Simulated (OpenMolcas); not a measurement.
# NH$_{3}$ (charge +1): single-point calculation (part 1 of 2)

System: NH$_{3}$, charge +1, multiplicity 2.
Method: HF/pcseg-0, ROHF (OpenMolcas 26.06).

A bond length was changed on purpose from its optimised value.

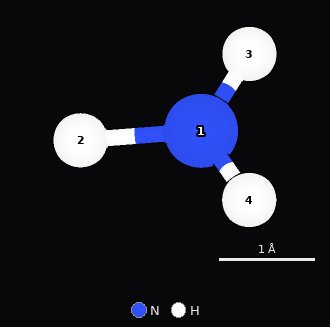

Fig. 1: The structure (ball-and-stick view, seen at a tilt; atoms are numbered from 1 in the order of the input). Bond lengths as drawn: H–N 1.03 to 1.28 Å.

### Input
```
* H3N Hartree-Fock
&gateway
baslib=$CurrDir
coord
4
bohr
N     -0.24096465     0.11086834    -0.40678245
H      0.96508313    -0.45117211     1.62384166
H     -2.12237598    -0.34020928    -0.57587514
H      0.67456987     1.01774791    -1.85966058
basis=pcseg-0
group=NoSym
&seward
&scf
uhf
charge=1
spin=2
scramble=0.25
prorbitals=1 1
&rasscf
fileorb=$Project.UnaOrb
spin=2
nactel=1 0 0
inactive=4
ras2=1
outorbitals=Canonical
orblisting=Nothing
```

Run as:
```bash
export MOLCAS_MEM=1860
pymolcas step1.input > step1.log
```

### Output
```
--- Start Module: gateway ---

                                              &GATEWAY

                       available to each process: 1.9 GB of memory, 1 thread

 Basis Set     1 Label: N.PCSEG-0
 Basis set is read from library:.
 basistype.tbl is not found

 Basis Set     2 Label: H.PCSEG-0
 Basis set is read from library:.
 basistype.tbl is not found

++    Symmetry information:
      ---------------------

                    Character Table for C1

                             E
                    a        1  x, y, xy, Rz, z, xz, Ry, yz, Rx, I
--

++    Basis set information:
      ----------------------

      Basis set label: N.PCSEG-0.........

      Electronic valence basis set:
      ------------------
      Associated Effective Charge   7.000000 au
      Associated Actual Charge      7.000000 au
      Nuclear Model: Point charge

      Shell  nPrim  nBasis  Cartesian Spherical Contaminant
         s       6       3        X
         p       3       2        X

      Basis set label: H.PCSEG-0.........

      Electronic valence basis set:
      ------------------
      Associated Effective Charge   1.000000 au
      Associated Actual Charge      1.000000 au
      Nuclear Model: Point charge

      Shell  nPrim  nBasis  Cartesian Spherical Contaminant
         s       3       2        X
--

++    Molecular structure info:
      -------------------------

                    ************************************************
                    **** Cartesian Coordinates / bohr, angstrom ****
                    ************************************************

     Center  Label                x              y              z                     x              y              z
        1      N1              -0.240965       0.110868      -0.406782             -0.127513       0.058669      -0.215260
        2      H2               0.965083      -0.451172       1.623842              0.510700      -0.238750       0.859300
        3      H3              -2.122376      -0.340209      -0.575875             -1.123113      -0.180031      -0.304740
        4      H4               0.674570       1.017748      -1.859661              0.356967       0.538569      -0.984090

                    ***************************************
                    *    InterNuclear Distances / bohr    *
                    ***************************************

               1 N1            2 H2            3 H3            4 H4
    1 N1       0.000000
    2 H2       2.427730        0.000000
    3 H3       1.942105        3.792555        0.000000
    4 H4       1.942032        3.791690        3.363786        0.000000

                    *******************************************
                    *    InterNuclear Distances / angstrom    *
                    *******************************************

               1 N1            2 H2            3 H3            4 H4
    1 N1       0.000000
    2 H2       1.284700        0.000000
    3 H3       1.027718        2.006933        0.000000
    4 H4       1.027679        2.006476        1.780039        0.000000

                    **************************************
                    *    Valence Bond Angles / degree    *
                    **************************************
                          Atom centers                 Phi
                      2 H2       1 N1       3 H3       120.02
                      2 H2       1 N1       4 H4       119.98
                      3 H3       1 N1       4 H4       120.00
--

            Nuclear Potential Energy             10.91685286 au

--- Stop Module: gateway /rc=_RC_ALL_IS_WELL_ ---

--- Start Module: seward ---

                                              &SEWARD

                       available to each process: 1.9 GB of memory, 1 thread

               SEWARD will generate:
                  Multipole Moment integrals up to order  2
                  Kinetic Energy integrals
                  Nuclear Attraction integrals (point charge)
                  One-Electron Hamiltonian integrals
                  Velocity integrals
                  Orbital angular momentum around ( -0.2267   0.1046  -0.3826 )
                  Velocity quadrupole around ( -0.2267   0.1046  -0.3826 )
                  Two-Electron Repulsion integrals

                   Integrals are discarded if absolute value <: 1.00E-14
                   Integral cutoff threshold is set to       <: 1.00E-16

            Nuclear Potential Energy             10.91685286 au

      Basis set specifications :
      Symmetry species         a
      Basis functions           15

--- Stop Module: seward /rc=_RC_ALL_IS_WELL_ ---

--- Start Module: scf ---

                                                &SCF

                       available to each process: 1.9 GB of memory, 1 thread

++    Input section:
      --------------

      Header of the integral files:

      Cartesian coordinates in angstrom:
      -----------------------------------------------------
      No.  Label        X            Y            Z
      -----------------------------------------------------
       1   N1        -0.12751300   0.05866900  -0.21526000
       2   H2         0.51070000  -0.23875000   0.85930000
       3   H3        -1.12311300  -0.18003100  -0.30474000
       4   H4         0.35696700   0.53856900  -0.98409000
      -----------------------------------------------------
      Nuclear repulsion energy =   10.91685286
--

++    Orbital specifications:
      -----------------------

      Symmetry species               1
                                     a
      Frozen orbitals                0
      Start temperature = 0.500
      End temperature   = 0.010
      Temperature Factor= 0.460
      Deleted orbitals               0
      Total number of orbitals      15
      Number of basis functions     15
--

      Molecular charge                           1.000

++    Optimization specifications:
      ----------------------------

      SCF Algorithm: Conventional USCF
      D(i)-D(i-1) density differences are used
      Number of density matrices in core                 5
      Maximum number of NDDO SCF iterations            400
      Maximum number of HF SCF iterations              400
      Threshold for SCF energy change             1.00E-09
      Threshold for density matrix                1.00E-04
      Threshold for Fock matrix                   1.50E-04
      Threshold for linear dependence             1.00E-09
      Threshold at which DIIS is turned on        1.50E-01
      Maximum depth in the DIIS procedure                5
      Maximum depth in the BFGS Hessian update          30
      Threshold at which QNR/C2DIIS is turned on  7.50E-02
      Threshold for Norm(delta) (QNR/C2DIIS)      1.00E-03
      All orbitals punched on: UHFORB
--

      Input vectors read from INPORB
      Orbital file label: *Guess orbitals
      Start orbitals are scrambled in order to introduce symmetry breaking

++ Convergence information
                               UHF SCF        iterations: Energy and convergence statistics

Iter     Tot. SCF        One-elec.       Two-elec.     Energy      Max Dij or  Max Fij      DNorm      TNorm      AccCon     Time
         Energy          Energy          Energy        Change      Delta Norm                                                in Sec.
   1   -53.170579057   -89.918937263    25.831505348   0.00E+00    2.35E-01*   3.64E+00*    3.75E+00   2.33E+01   None         0.
   2   -54.017448970   -91.863459337    26.929157509  -8.47E-01*   2.73E-01*   2.81E-01*    4.29E+00   2.39E+01   EDIIS        0.
   3   -55.296987010   -93.120056115    26.906216248  -1.28E+00*   1.40E-01*   6.59E-02*    3.53E+00   2.38E+01   EDIIS        0.
   4   -55.651998333   -93.378540275    26.809689084  -3.55E-01*   1.08E-01*   4.19E-02*    9.94E-01   2.38E+01   EDIIS        0.
   5   -55.674092643   -93.362908231    26.771962730  -2.21E-02*   7.30E-02*   2.65E-02*    2.23E-01   2.38E+01   EDIIS        0.
   6   -55.677492268   -93.372915653    26.778570528  -3.40E-03*   4.99E-02*   1.82E-02*    1.02E-01   2.38E+01   EDIIS        0.

       Fermi aufbau procedure completed!
      nOcc(alpha)=    5
      nOcc(beta) =    4

   7   -55.678778049   -93.368223086    26.772592180  -1.29E-03*   7.23E-03*   3.31E-02*    5.75E-02   2.38E+01   c2DIIS       0.
   8   -55.679729712   -93.373552388    26.776969818  -9.52E-04*   7.80E-03*   1.84E-03*    1.93E-02   2.38E+01   QNRc2DIIS    0.
   9   -55.679751707   -93.365913130    26.769308566  -2.20E-05*   1.16E-02*   1.27E-03*    8.67E-03   2.38E+01   QNRc2DIIS    0.
  10   -55.679764023   -93.369147240    26.772530360  -1.23E-05*   1.71E-03*   3.50E-04*    1.18E-02   2.38E+01   QNRc2DIIS    0.
  11   -55.679764999   -93.367834458    26.771216601  -9.76E-07*   2.62E-03*   1.98E-04*    1.71E-03   2.38E+01   QNRc2DIIS    0.
  12   -55.679765716   -93.367680386    26.771061813  -7.17E-07*   2.24E-04    3.84E-05     2.89E-03   2.38E+01   QNRc2DIIS    0.
  13   -55.679765735   -93.367688049    26.771069457  -1.90E-08*   4.44E-04    2.93E-05     2.63E-04   2.38E+01   QNRc2DIIS    0.
  14   -55.679765753   -93.367692277    26.771073667  -1.87E-08*   1.33E-04    1.06E-05     4.87E-04   2.38E+01   QNRc2DIIS    0.
  15   -55.679765755   -93.367680393    26.771061781  -1.48E-09*   5.76E-06    1.48E-06     1.47E-04   2.38E+01   QNRc2DIIS    0.
  16   -55.679765755   -93.367680241    26.771061628  -1.58E-11    5.54E-06    7.51E-07     9.50E-06   2.38E+01   QNRc2DIIS    0.

       Convergence after  16 Iterations
--

 *****************************************************************************************************************************
 *                                             SCF/KS-DFT Program, Final results                                             *
 *                                                       Final Results                                                       *
 *****************************************************************************************************************************

::    Total SCF energy                                -55.6797657547
      One-electron energy                             -93.3676802406
      Two-electron energy                              26.7710616284
      Nuclear repulsion energy                         10.9168528575
      Kinetic energy (interpolated)                    55.2939386947
      Virial theorem                                    1.0069777460
      Total spin, S(S+1)                                0.7683287987
      Total spin, S                                     0.5091227867
      Max non-diagonal density matrix element           0.0000024575
      Max non-diagonal Fock matrix element              0.0000006320

      All orbitals with orbital energies smaller than  E(LUMO)+0.5 are printed

++    Molecular orbitals:
      -------------------

      Title: UHF orbitals (alpha)

      Molecular orbitals for symmetry species 1: a

          Orbital            1         2         3         4         5         6         7         8
          Energy          -16.0150   -1.5451   -1.0467   -0.9791   -0.9054   -0.1433   -0.0319    0.0150
          Occ. No.          1.0000    1.0000    1.0000    1.0000    1.0000    0.0000    0.0000    0.0000

--

      All orbitals with orbital energies smaller than  E(LUMO)+0.5 are printed

++    Molecular orbitals:
      -------------------

      Title: UHF orbitals (beta)

      Molecular orbitals for symmetry species 1: a

          Orbital            1         2         3         4         5         6         7         8
          Energy          -15.9747   -1.4042   -1.0148   -0.9407   -0.2150   -0.1279   -0.0187    0.0267
          Occ. No.          1.0000    1.0000    1.0000    1.0000    0.0000    0.0000    0.0000    0.0000

--

++    Molecular charges:
      ------------------

      Mulliken charges per centre and basis function type
      ---------------------------------------------------
```

Run time: the OpenMolcas run behind this (4 atoms in its input) needed 2.4 s of wall time on one thread of Arm Neoverse V1. The host was shared, so the time is rough.
